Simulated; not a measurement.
## Nb2COF MXene bilayer (AB) in a perpendicular field

What dipole does a perpendicular field induce in the Nb2COF MXene bilayer (AB)? A positive field points along +c.

Method: plane-wave DFT, PBE-D3(BJ), built-in PAW, in the first sound run; inputs show where later runs differ.

## (1) Set-up

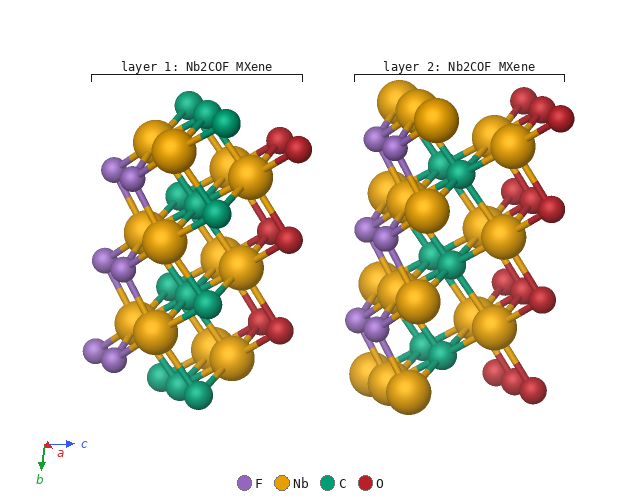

The cell as given, from the side, with the c axis across the page (fluorine purple, niobium orange, carbon teal, oxygen red). 2×3×1 cells are drawn. Bonds to atoms that aren't drawn are left out. Some periodic images of atoms are drawn too.

The cell holds 10 atoms: 2 F, 4 Nb, 2 C and 2 O. Cell: a = 3.151 Å, b = 3.151 Å, c = 54.785 Å, α = 90.0°, β = 90.0°, γ = 120.0°. Regions: layer 1: Nb2COF MXene, 5 atoms (1 F, 2 Nb, 1 C and 1 O); layer 2: Nb2COF MXene, 5 atoms (1 F, 2 Nb, 1 C and 1 O). Vacuum lies along c.

Coordinates:

```cif
data_structure
_symmetry_space_group_name_H-M 'P 1'
_symmetry_Int_Tables_number 1
_cell_length_a 3.1506
_cell_length_b 3.1506
_cell_length_c 54.7854
_cell_angle_alpha 90.000
_cell_angle_beta 90.000
_cell_angle_gamma 120.000
_cell_volume 470.95
loop_
_atom_site_label
_atom_site_type_symbol
_atom_site_fract_x
_atom_site_fract_y
_atom_site_fract_z
_atom_site_occupancy
F1 F 0.33333 0.66667 0.39153 1
Nb2 Nb 0.66667 0.33333 0.40863 1
C3 C 0.00000 0.00000 0.43132 1
Nb4 Nb 0.33333 0.66667 0.45401 1
O5 O 0.66667 0.33333 0.47445 1
F6 F 0.66667 0.33333 0.52555 1
Nb7 Nb 0.00000 0.00000 0.54265 1
C8 C 0.33333 0.66667 0.56534 1
Nb9 Nb 0.66667 0.33333 0.58803 1
O10 O 0.00000 0.00000 0.60847 1
```

## (2) Relaxing the slab

The starting cell is a guess, so the in-plane lattice and the atoms are relaxed first, with the slab cut off from its images along the normal.

input.yaml

```yaml
crystal:
  lattice:
    - [3.150576, 0.0, 0.0]
    - [-1.575288, 2.7284788526, 0.0]
    - [0.0, 0.0, 54.7853847394]
  atoms:
    - { symbol: F, position: [0.3333333333, 0.6666666667, 0.3915277788] }
    - { symbol: Nb, position: [0.6666666667, 0.3333333333, 0.4086253986], spin: 1.0 }
    - { symbol: C, position: [0.0, 0.0, 0.4313163655] }
    - { symbol: Nb, position: [0.3333333333, 0.6666666667, 0.4540073324], spin: 1.0 }
    - { symbol: O, position: [0.6666666667, 0.3333333333, 0.4744457394] }
    - { symbol: F, position: [0.6666666667, 0.3333333333, 0.5255542606] }
    - { symbol: Nb, position: [0.0, 0.0, 0.5426518805], spin: -1.0 }
    - { symbol: C, position: [0.3333333333, 0.6666666667, 0.5653428473] }
    - { symbol: Nb, position: [0.6666666667, 0.3333333333, 0.5880338142], spin: -1.0 }
    - { symbol: O, position: [0.0, 0.0, 0.6084722212] }
  periodic: [true, true, false]
magnetization:
  spin_polarized: true
kpoints:
  mp_grid: { grid: [12, 12, 1] }
hamiltonian:
  xc: pbe
  dispersion: d3bj
scf:
  occupations: { method: fermi_dirac, width: 0.05 }
  convergence: { dr2_threshold: 1.0e-09 }
relax:
  f_tol: 0.004
  max_steps: 90
  cell: {}
output:
  write_potential: true
  write_density: true
  volumetric_format: npy
```

Run with:

```
dft run input.yaml --threads 4 --pin off --max-ram 12288MiB --backend cpu --events-out ev --progress --plain --runs-dir out
```

Numbers of over 12 decimals in the logs are rounded to 6 here.

Log:

```text
Warning: relax.cell: scf.convergence.dr2_threshold = 1e-9 eV is looser than the 2.08781314795e-10 eV advised for a relaxation that steers and ends on the stress (1e-10 eV for each atom of the cell: 10, times the square of relax.cell.stress_2d_tol = 0.05 N/m over 21.9 Å (the atoms' height at the walk's start and 5 Å past either face), 2.285e-2 GPa, over a crystal's default 0.05). What an SCF threshold leaves in a stress goes as its square root, and in the free energy as the threshold itself, and one threshold admits the most on a small cell: [figures from the program's tests cut] Set scf.convergence.dr2_threshold to 2.08781314795e-10 eV or tighter. [rest of the remark cut]
Engine: dft, x86_64-unknown-linux-gnu
Pseudopotentials: kind: paw
Pseudopotential: F, paw, valence charge 7, recommended cutoff 420 eV (normal), F.paw
Pseudopotential: Nb, paw, valence charge 13, recommended cutoff 420 eV (normal), Nb.paw
Pseudopotential: C, paw, valence charge 4, recommended cutoff 420 eV (normal), C.paw
Pseudopotential: O, paw, valence charge 6, recommended cutoff 420 eV (normal), O.paw
Functional definition: PBE
  parameter kappa = 0.804
  parameter beta = 0.066725
  exchange = pbe_x(kappa = kappa, mu = beta*pi^2/3)
  correlation = pbe_c(beta = beta)
Crystal: 10 atoms, lattice volume = 470.951 Å³
Basis set: ecut = 420 eV, 9099 PW (Γ), exchange–correlation on 48×48×750 points (8 copies of the dense FFT grid, shifted against one another)
Bands: 55, of which v1, the nominal top of the filled ones, is band 43 counted from 1 (42 counted from 0)
Symmetry: 6 space group operations
Space group: P3m1 (ITA 156), of the structure as read, at distance tolerance 7.8e-5 Å
Magnetic group: BNS 156.49 (UNI 1279), of the structure as read, at distance tolerance 7.8e-5 Å
k-points: 19 of 144 (time reversal used)
Non-local potential: F, projectors of the file, l = 0: 2, l = 1: 2, l = 2: 1
Non-local potential: Nb, projectors of the file, l = 0: 3, l = 1: 2, l = 2: 2, l = 3: 1
Non-local potential: C, projectors of the file, l = 0: 2, l = 1: 2, l = 2: 1
Non-local potential: O, projectors of the file, l = 0: 2, l = 1: 2, l = 2: 1
PAW form: soft (Blöchl's): semilocal exchange-correlation on the pseudo side does not see the compensation charge
PAW one-centre angular grid: F, 110 points (default); XC on 64 Gauss nodes
PAW one-centre angular grid: Nb, 590 points (default); XC on 64 Gauss nodes
PAW one-centre angular grid: C, 110 points (default); XC on 64 Gauss nodes
PAW one-centre angular grid: O, 110 points (default); XC on 64 Gauss nodes
Initial density: superposition of atomic densities (neutral atoms: chi_scale 0, normalization atom)
Starting moments: Σ|m| = 4 μB on 4 of 10 sites
Starting magnetic order: compensated ferrimagnet; no operation exchanges its spin sublattices
Initial wavefunctions: pseudopotential atomic-orbital guess
Functional: x = pbe(κ = 0.804, μ = 0.219515), c = pbe(β = 0.066725)
SCF iter   1: F=—  HF=-21480.631261 eV  |F-HF|=—  |Δ(HF+E_count)|=         —  Δρ=4.72e-2 (↑4.72e-2 ↓4.72e-2)  dr2=7.64e1  dr2_m=3.50e-1  M=-0.001 μB ∫|m|=1.420 μB  β_m=0.30  ethr=3.10e-3  ⟨swp⟩=12.0  Hψ=13985  notcnv=0  defer=31
Mixer restart at iter 1: flushing history
preconditioner: auto → LDOS  [metal: Δε(μ)=0.036 eV  Ē_g=10.453 eV  σ=0.050 eV  W_gap=0.17  n_scr=34 (ndim 8)  ℏωp=12.1 eV  f_vac=0.726  D(μ)=2.80/eV (n_scr^D=18)]
spin=Collinear: LDOS preconditioning applied to the charge; magnetization (m = ρ↑ − ρ↓) channel mixes plain (no charge-response kernel on spin).
SCF iter   2: F=—  HF=-21470.953917 eV  |F-HF|=—  |Δ(HF+E_count)|=    9.68e0  Δρ=2.32e-2 (↑2.32e-2 ↓2.32e-2)  dr2=1.95e1  dr2_m=1.84e-1  M=-0.000 μB ∫|m|=1.264 μB  β_m=0.44  ethr=3.10e-3  ⟨swp⟩=5.2  Hψ=6845  notcnv=0  defer=78
SCF iter   3: F=—  HF=-21468.802494 eV  |F-HF|=—  |Δ(HF+E_count)|=    2.15e0  Δρ=7.22e-3 (↑7.16e-3 ↓7.22e-3)  dr2=5.56e-1  dr2_m=4.38e-2  M=0.100 μB ∫|m|=0.915 μB  β_m=0.58  ethr=3.10e-3  ⟨swp⟩=5.6  Hψ=6050  notcnv=0  defer=84
SCF iter   4: F=—  HF=-21468.932221 eV  |F-HF|=—  |Δ(HF+E_count)|=   1.30e-1  Δρ=3.05e-3 (↑2.88e-3 ↓3.05e-3)  dr2=8.75e-2  dr2_m=1.60e-2  M=0.077 μB ∫|m|=0.626 μB  β_m=0.79  ethr=6.46e-4  ⟨swp⟩=5.7  Hψ=5181  notcnv=0  defer=64
SCF iter   5: F=—  HF=-21469.016417 eV  |F-HF|=—  |Δ(HF+E_count)|=         —  Δρ=1.51e-3 (↑1.51e-3 ↓1.48e-3)  dr2=2.70e-2  dr2_m=8.55e-3  M=0.082 μB ∫|m|=0.211 μB  β_m=0.79  ethr=1.02e-4  ⟨swp⟩=5.1  Hψ=5180  notcnv=0  defer=60
SCF iter   6: F=—  HF=-21469.016767 eV  |F-HF|=—  |Δ(HF+E_count)|=   3.50e-4  Δρ=5.73e-4 (↑5.73e-4 ↓5.31e-4)  dr2=5.92e-3  dr2_m=1.08e-3  M=0.061 μB ∫|m|=0.115 μB  β_m=0.90  ethr=3.14e-5  ⟨swp⟩=4.3  Hψ=4500  notcnv=0  defer=61
SCF iter   7: F=—  HF=-21469.017064 eV  |F-HF|=—  |Δ(HF+E_count)|=   2.97e-4  Δρ=2.36e-4 (↑2.02e-4 ↓2.36e-4)  dr2=5.02e-4  dr2_m=1.43e-4  M=0.038 μB ∫|m|=0.057 μB  β_m=0.95  ethr=6.89e-6  ⟨swp⟩=4.2  Hψ=4471  notcnv=0  defer=58
SCF iter   8: F=—  HF=-21469.017347 eV  |F-HF|=—  |Δ(HF+E_count)|=   2.84e-4  Δρ=1.29e-4 (↑1.29e-4 ↓1.07e-4)  dr2=1.46e-4  dr2_m=3.13e-5  M=0.023 μB ∫|m|=0.030 μB  β_m=0.88  ethr=5.84e-7  ⟨swp⟩=4.8  Hψ=5708  notcnv=0  defer=50
SCF iter   9: F=—  HF=-21469.017467 eV  |F-HF|=—  |Δ(HF+E_count)|=   1.19e-4  Δρ=6.04e-5 (↑6.04e-5 ↓5.05e-5)  dr2=3.70e-5  dr2_m=1.12e-5  M=0.013 μB ∫|m|=0.018 μB  β_m=0.94  ethr=1.70e-7  ⟨swp⟩=4.7  Hψ=5320  notcnv=0  defer=54
SCF iter  10: F=—  HF=-21469.017447 eV  |F-HF|=—  |Δ(HF+E_count)|=   1.91e-5  Δρ=2.97e-5 (↑2.61e-5 ↓2.97e-5)  dr2=5.17e-5  dr2_m=2.46e-6  M=0.005 μB ∫|m|=0.007 μB  β_m=0.94  ethr=4.31e-8  ⟨swp⟩=4.5  Hψ=5214  notcnv=0  defer=45
SCF iter  11: F=—  HF=-21469.017450 eV  |F-HF|=—  |Δ(HF+E_count)|=   2.28e-6  Δρ=2.07e-5 (↑1.75e-5 ↓2.07e-5)  dr2=5.31e-6  dr2_m=7.18e-7  M=0.002 μB ∫|m|=0.003 μB  β_m=0.91  ethr=4.31e-8  ⟨swp⟩=3.5  Hψ=4088  notcnv=0  defer=44
SCF iter  12: F=—  HF=-21469.017450 eV  |F-HF|=—  |Δ(HF+E_count)|=   5.84e-7  Δρ=8.58e-6 (↑8.58e-6 ↓6.74e-6)  dr2=1.79e-6  dr2_m=6.11e-8  M=-0.000 μB ∫|m|=0.001 μB  β_m=0.79  ethr=6.17e-9  ⟨swp⟩=3.8  Hψ=4923  notcnv=0  defer=43
SCF iter  13: F=—  HF=-21469.017450 eV  |F-HF|=—  |Δ(HF+E_count)|=   1.10e-7  Δρ=2.21e-6 (↑2.02e-6 ↓2.21e-6)  dr2=2.11e-7  dr2_m=1.27e-8  M=-0.000 μB ∫|m|=0.000 μB  β_m=0.80  ethr=2.09e-9  ⟨swp⟩=2.9  Hψ=3596  notcnv=0  defer=42
SCF iter  14: F=—  HF=-21469.017450 eV  |F-HF|=—  |Δ(HF+E_count)|=   9.12e-8  Δρ=8.96e-7 (↑8.96e-7 ↓8.79e-7)  dr2=9.89e-9  dr2_m=1.35e-9  M=-0.000 μB ∫|m|=0.000 μB  β_m=0.76  ethr=2.46e-10  ⟨swp⟩=3.5  Hψ=4371  notcnv=0  defer=42
[...]
relax step  12: F+E_penalty+E_count = -21471.64017074 eV  Δ(F+E_penalty+E_count) = -2.201e-4 eV  max|allowed force component| = 3.901e-3 eV/Å  Δτ_max = 0.0025 Å  P = +0.025 N/m  Ω = 461.675 Å³  energy of the carried Pulay correction = +2.075e-4 eV  fix = [c, alpha, beta]  reactions: c +0.000 N/m  (7 SCF iters, accepted)
iter 1 solved again at ethr=6.01e-8 eV; its pass at ethr=3.10e-3 eV (dr2=5.17e-5 eV) is discarded
SCF iter   1: F=—  HF=-21471.640439 eV  |F-HF|=—  |Δ(HF+E_count)|=         —  Δρ=1.21e-6 (↑1.21e-6 ↓1.21e-6)  dr2=6.67e-9  dr2_m=7.77e-12  M=0.000 μB ∫|m|=0.000 μB  β_m=0.65  ethr=6.01e-8  ⟨swp⟩=7.6  Hψ=25526  notcnv=0
eigensolver tolerance schedule: the retry pair's looser diagonalisation over-reported the residual by 7748.62 of it (diagonalisation noise at 0.18 of the residual, at the tolerance the schedule requests for it); recorded, not acted on — ethr = c·dr2/N_el stays at c = 1.0e-1
spin=Collinear: LDOS preconditioning applied to the charge; magnetization (m = ρ↑ − ρ↓) channel mixes plain (no charge-response kernel on spin).
SCF iter   2: F=—  HF=-21471.640002 eV  |F-HF|=—  |Δ(HF+E_count)|=   4.37e-4  Δρ=5.76e-7 (↑5.75e-7 ↓5.76e-7)  dr2=4.08e-9  dr2_m=2.23e-12  M=0.000 μB ∫|m|=0.000 μB  β_m=0.39  ethr=7.76e-12  ⟨swp⟩=6.8  Hψ=9212  notcnv=0
SCF iter   3: F=—  HF=-21471.640002 eV  |F-HF|=—  |Δ(HF+E_count)|=   3.23e-9  Δρ=3.49e-7 (↑3.49e-7 ↓3.48e-7)  dr2=7.68e-10  dr2_m=1.97e-12  M=0.000 μB ∫|m|=0.000 μB  β_m=0.70  ethr=4.74e-12  ⟨swp⟩=3.3  Hψ=4241  notcnv=0
SCF iter   4: F=-21471.640002 eV  HF=-21471.640002 eV  |F-HF|=3.17e-10  |Δ(HF+E_count)|=  8.00e-10  Δρ=1.87e-7 (↑1.86e-7 ↓1.87e-7)  dr2=6.12e-10  dr2_m=1.15e-13  M=0.000 μB ∫|m|=0.000 μB  ethr=1.00e-12  ⟨swp⟩=15.3  Hψ=19319  notcnv=0
the starting moments were not kept: the SCF closed with an absolute magnetisation of 8.5e-7 μB, where they sum to 4 μB in size (4 sites). That is at most 0.1 of that sum. Measured as dr2_m measures the in/out step, that magnetisation stands 4.8e-14 eV from none, at or under the dr2_threshold of 1.0e-9 eV: it is no larger than a step whose dr2_m would equal this threshold.
SCF 13 converged in 4 iterations: F = -21471.640002 eV  dr2 = 6.12e-10
relax step  13: F+E_penalty+E_count = -21471.64000203 eV  Δ(F+E_penalty+E_count) = +1.687e-4 eV  max|allowed force component| = 3.892e-3 eV/Å  Δτ_max = 0.0000 Å  P = +0.022 N/m  Ω = 461.675 Å³  fix = [c, alpha, beta]  reactions: c +0.000 N/m  stress off target by 2.17e-2 N/m on what of the cell is left free  SCF on the basis re-selected at this cell (its energy is not comparable with the rows above)  (4 SCF iters)
basis re-selected at this cell: Δ(F+E_penalty+E_count) = +1.687e-4 eV, ΔP = -0.003 N/m vs the last step (what re-selecting the basis moved, of the pressure what is left beyond the Pulay correction that the steps carried, after the strain that the cell walked since its last selection, with what the two solves' SCF thresholds leave and, on support functions, any second-order correction that the steps lacked; it is no m [...]
WARN: The output density's exchange-correlation potential varies sharply where the density is thin. Do not read a vacuum level from v_tot or v_xc, or from such a field of the output density. On a cell that repeats whose density bears no net charge and no dipole along the vacuum's axis use v_es (v_loc + v_h of the components); under efield.dipole_correction with no amplitude use v_es + v_field, which holds any externa [...]
SCF converged after 4 iterations
Magnetization: 0.0000 μB (43.0000 up, 43.0000 down)
Absolute magnetization: 0.0000 μB (∫|ρ↑−ρ↓|, with the PAW one-centre terms)
Spin contamination: 0.0000 ħ² per cell (⟨S²⟩ above its minimum at these occupations)
Per-site moments (μB) at R_I (Å): [(6.964524420631436e-10, 0.946979), (1.479999544359446e-7, 0.880737), (-5.657199216419267e-8, 0.880737), (-2.4951240477649982e-8, 0.867629), (2.5003677386493917e-8, 0.867629), (-8.131125435159441e-9, 0.938992), (-7.448168887370813e-8, 0.881239), (6.352293732181322e-8, 0.881239), (-2.986592619278834e-8, 0.865643), (6.626417720194127e-8, 0.865643)]
Free energy (F): -21471.640002 eV
Harris-Foulkes:  -21471.640002 eV  (|F-HF|=3.17e-10)
Internal energy: -21471.615365 eV  (E = F + TS)
E sigma→0 (E₀):  -21471.627684 eV
Entropy (-TS):   -0.024637 eV (-2.464 meV/atom)
Fermi energy:    -5.377710 eV
--- Per-component energies (eV) ---
  E_band       = -2106.180440
  E_kinetic    = 2525.478146
  E_local      = -708799.667130  (includes V_loc(G=0)·N_el)
  E_nonlocal   = 768.171786
  E_hartree    = 352705.455630
  E_xc         = -1109.887546
  E_vxc        = -1369.736193  (∫ρ·V_xc dr)
  E_paw        = -13205.092006  (= ΣΔE_a)
  E_vpaw       = -641.347611  (= ΣTr[D̂ρ^β])
  E_aug_tail   = 0.008964  (compensation charges beyond the density's cutoff)
  E_ewald      = 345646.644532
  E_disp       = -2.727742  (pairwise vdW)
  E_smearing   = -0.024637  (= −TS)
  E_closure    = 0.000000  (closes the sum)
  Σ components = -21471.640002   (vs F -21471.640002, Δ=0.00e0)
--- Forces (eV/Å), atoms counted from 1 ---
  atom   1  F      0.00000000     0.00000000     0.00164277
  atom   2  Nb    -0.00000000    -0.00000000    -0.00274004
  atom   3  C      0.00000000     0.00000000     0.00362308
  atom   4  Nb     0.00000000    -0.00000000    -0.00105259
  atom   5  O      0.00000000    -0.00000000    -0.00134706
  atom   6  F     -0.00000000     0.00000000    -0.00052352
  atom   7  Nb     0.00000000    -0.00000000     0.00389173
  atom   8  C      0.00000000     0.00000000     0.00012556
  atom   9  Nb     0.00000000    -0.00000000    -0.00141082
  atom  10  O      0.00000000    -0.00000000    -0.00221173
  max |Σ_I F_I| component: 2.62e-6 eV/Å
--- 2D stress c σ (N/m, compression-positive) ---
        0.021747       0.000000       0.000000
        0.000000       0.021747       0.000000
        0.000000       0.000000       0.000000
  P = ½ c Tr σ = 0.0217 N/m
--- Band table (eV; the first three rows and the last of 38) ---
  k-point 0 ↑: bands = [... 39 lower, -8.4748, -6.2201, -6.2201, -6.2187, -6.2187, -5.5005, -5.4774, -3.9243, ... 8 higher]
  k-point 1 ↑: bands = [... 39 lower, -8.5164, -6.3722, -6.3590, -6.0797, -6.0722, -5.4678, -5.4250, -3.9720, ... 8 higher]
  k-point 2 ↑: bands = [... 39 lower, -8.5545, -6.7156, -6.6815, -5.6756, -5.6631, -5.3919, -5.3216, -3.9457, ... 8 higher]
  k-point 18 ↓: bands = [... 39 lower, -9.3180, -5.6007, -5.5746, -5.2040, -5.1410, -4.4912, -4.4789, -3.5746, ... 8 higher]
  the weakly bound empty levels are not read free of the cell's end (no_gap_told)
--- Relaxed structure (11 steps of the walk, 9 accepted, 2 SCFs on fresh bases) ---
  F+E_penalty+E_count = -21471.64000203 eV   max|allowed force component| = 3.892e-3 eV/Å   (the final SCF, on the basis selected at the relaxed cell)
  cell:  # Å, volume = 461.6751 Å³
    - [3.119396, -2.3077676450087962e-18, 0]
    - [-1.559698, 2.701476, 0]
    - [0, 0, 54.7853847394]
  atoms:
    - { symbol: F, position: [0.333333, 0.666667, 0.382307] }
    - { symbol: Nb, position: [0.666667, 0.333333, 0.408292] }
    - { symbol: C, position: [-1.7763568395198024e-17, -2.2204460492583895e-17, 0.429225] }
    - { symbol: Nb, position: [0.333333, 0.666667, 0.451946] }
    - { symbol: O, position: [0.666667, 0.333333, 0.471778] }
    - { symbol: F, position: [0.666667, 0.333333, 0.523335] }
    - { symbol: Nb, position: [-1.7763568395198415e-17, -2.2204460492584086e-17, 0.548746] }
    - { symbol: C, position: [0.333333, 0.666667, 0.569721] }
    - { symbol: Nb, position: [0.666667, 0.333333, 0.592484] }
    - { symbol: O, position: [-1.776356839519845e-17, -2.2204460492583892e-17, 0.612145] }
```

Run time: 4.7 min. Hardware: 4 threads of Intel Xeon 6975P-C (Granite Rapids), shared host; peak memory 1.5 GiB.

Step by step:

| step | energy less that of the first step (eV) | largest force component (eV/Å) | volume (Å³) |
| --- | --- | --- | --- |
| 1 | 0.0000 | 7.4208 | 470.95 |
| 2 | -2.2631 | 2.0274 | 471.35 |
| 3 | -2.5827 | 0.4562 | 460.42 |
| 4 | -2.6225 | 0.1076 | 461.83 |
| 5 | -2.6274 | 0.0473 | 461.91 |
| 6 | -2.6272 | 0.2428 | 462.06 |
| 7 | -2.6284 | 0.0111 | 462.00 |
| 8 | -2.6288 | 0.0072 | 461.92 |
| 9 | -2.6285 | 0.0713 | 461.94 |
| 10 | -2.6288 | 0.0003 | 461.93 |
| 11* | -2.6225 | 0.0009 | 461.93 |
| 12 | -2.6227 | 0.0039 | 461.67 |
| 13* | -2.6226 | 0.0039 | 461.67 |

Relaxation steps marked * repeat the geometry before them on a plane-wave basis chosen anew for their cell, so energy and pressure can jump there. Relaxation steps 6, 9 were tried and not accepted.

Forces are held to the 6 operations that the run works with; a distortion that breaks them can't arise in this run.

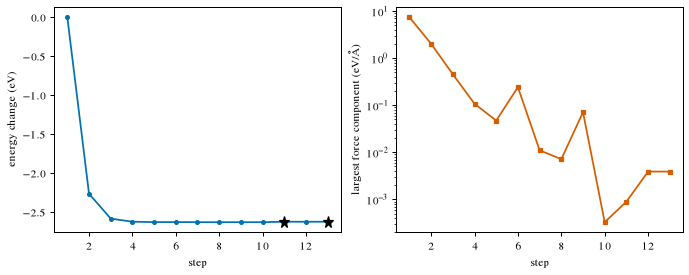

Energy and largest force along the relaxation. Stars mark steps on a basis chosen anew.

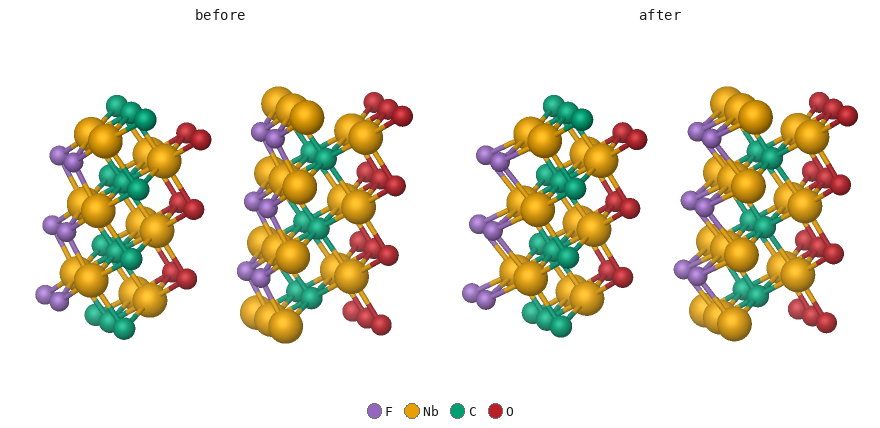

Before and after, at one scale. Bonds to atoms that aren't drawn are left out.

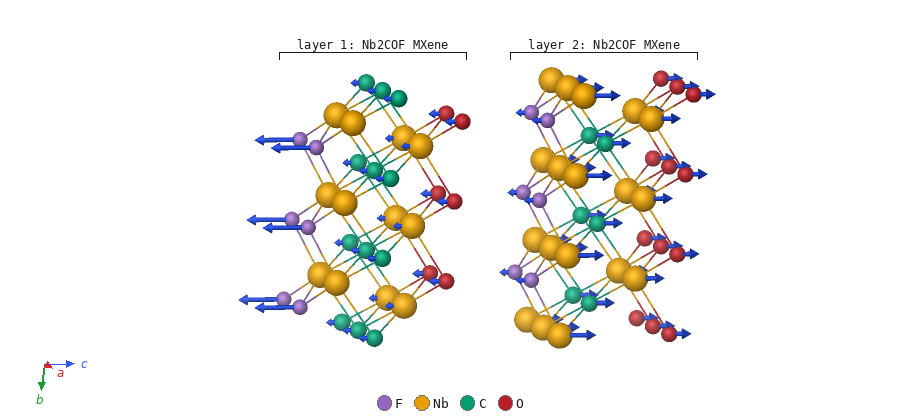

Displacements in the relaxation, exaggerated, measured against the changing cell; the longest in the cell stands for 0.51 Å. Bonds to atoms that aren't drawn are left out. 2×3×1 cells are drawn. Some periodic images of atoms are drawn too.

| cell as run | before | after | change |
| --- | --- | --- | --- |
| a (Å) | 3.151 | 3.119 | -1.0 % |
| b (Å) | 3.151 | 3.119 | -1.0 % |

The atoms that moved most (Å, along periodic axes as changes of fractional coordinates times the final cell, across vacuum about the mean position):

| atom | dx | dy | dz | length |
| --- | --- | --- | --- | --- |
| F1 | 0.000 | 0.000 | -0.505 | 0.505 |
| Nb7 | 0.000 | 0.000 | 0.334 | 0.334 |
| Nb9 | 0.000 | 0.000 | 0.244 | 0.244 |
| C8 | 0.000 | 0.000 | 0.240 | 0.240 |
| O10 | 0.000 | 0.000 | 0.201 | 0.201 |
| O5 | 0.000 | 0.000 | -0.146 | 0.146 |
| F6 | 0.000 | 0.000 | -0.122 | 0.122 |
| C3 | 0.000 | 0.000 | -0.115 | 0.115 |

Numbers from this step:

| Property | Result |
| --- | --- |
| energy at zero smearing | -21471.6277 eV |

The lattice constant a goes from 3.151 to 3.119 Å.

(Part 1 of 3 ends here.)

[Logs are printed without paths, hosts, clocks, repeated set-up lines and the standing remarks that a program may print on its own settings, such as how far it seeks lower states.]

[Hosts, paths, dates, database ids (printed as entryN), source tags and the programs' standing remarks are cut or masked in the printed files.]

[Maps of the electrostatic potential energy from the program leave out the sawtooth potential of an applied field or a dipole correction, so their vacuum need not be flat; planar profiles and work functions include it.]
